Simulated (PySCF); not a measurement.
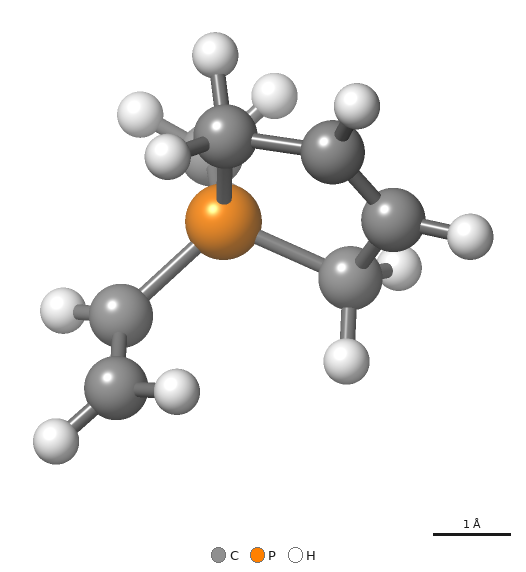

This is the input geometry for a relaxation of C$_{7}$H$_{12}$P (charge +1). The picture is a ball-and-stick view, seen from a free direction.

The start comes from GFN2-xTB. Its atoms were then displaced at random by about 0.01 Å.

Theory: PySCF 2.14.0, density-fitted response routines, PBE0-D3(BJ)/def2-SVP geometry optimisation, gas phase.

```xyz
20

C     2.1334   -1.6544    0.0039
C     1.9156   -0.3491   -0.2696
P     0.2829    0.4223   -0.1159
C     0.4896    2.2142   -0.3119
C    -0.5606   -0.0177    1.4359
C    -1.8491   -0.6297    0.9713
C    -2.0196   -0.7685   -0.3270
C    -0.9247   -0.2790   -1.2549
H     1.3130   -2.2680    0.3552
H     3.0793   -2.0894   -0.1005
H     2.7087    0.3010   -0.5988
H    -0.5247    2.6711   -0.2294
H     1.0725    2.6237    0.4647
H     0.8734    2.4408   -1.2759
H     0.0284   -0.7203    2.0459
H    -0.7380    0.8932    2.0629
H    -2.5597   -0.9394    1.7110
H    -2.9201   -1.1981   -0.7588
H    -0.5194   -1.1143   -1.8319
H    -1.3319    0.4771   -1.9459
```

Q: Where does the relaxation end?

A: The largest move after the best rigid fit is that of H9, 0.25 Å. By element the largest moves are H 0.25 Å, C 0.11 Å, P 0.01 Å. Near-neighbour distances that change, for instance: C1–H10 1.046 → 1.094 Å, C4–H13 1.054 → 1.100 Å, C4–H14 1.062 → 1.100 Å, P3–C8 1.802 → 1.832 Å. Among the angles between lasting bonds that change: C2–C1–H9 119.4° → 123.0°, H13–C4–H14 112.7° → 109.3°, C7–C8–H19 110.1° → 113.0°. The energy falls by 0.229 eV in 5 geometry steps.

Step by step:

| step | E − E(0), eV |
| --- | --- |
| 0 | 0.0000 |
| 1 | -0.2100 |
| 2 | -0.2259 |
| 3 | -0.2264 |
| 4 | -0.2287 |
| 5 | -0.2290 |

Final geometry:

```xyz
20

C     2.1455   -1.6067    0.0984
C     1.8911   -0.3596   -0.3086
P     0.2871    0.4095   -0.1216
C     0.4552    2.1895   -0.2924
C    -0.5571   -0.0454    1.4357
C    -1.8567   -0.6386    0.9621
C    -2.0563   -0.7402   -0.3559
C    -0.9705   -0.2526   -1.2775
H     1.3981   -2.2369    0.5924
H     3.1337   -2.0509   -0.0528
H     2.6601    0.2445   -0.8028
H    -0.5348    2.6565   -0.1868
H     1.1292    2.5765    0.4859
H     0.8673    2.4306   -1.2836
H     0.0569   -0.7513    2.0196
H    -0.6921    0.8491    2.0671
H    -2.5931   -0.9710    1.6984
H    -2.9678   -1.1658   -0.7836
H    -0.5355   -1.0570   -1.8940
H    -1.3115    0.5353   -1.9700
```

After the run, drawn alike:

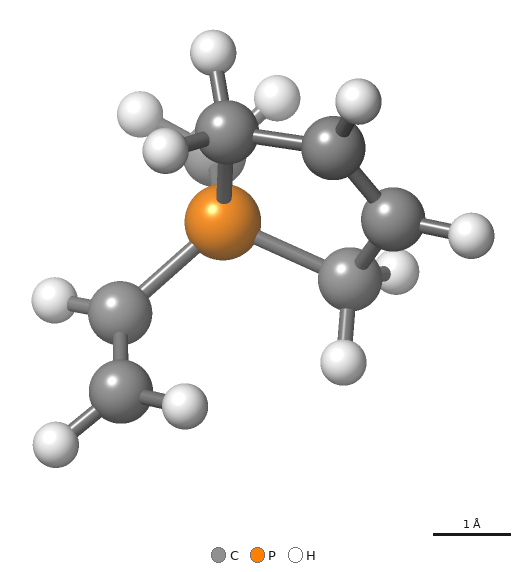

The PBE0-D3(BJ)/def2-SVP geometry optimisation behind this (20 atoms in its input) took 1.8 min of wall time on one thread of Arm Neoverse V1, with a peak memory of 0.71 GiB. The host was shared, so the time is rough.
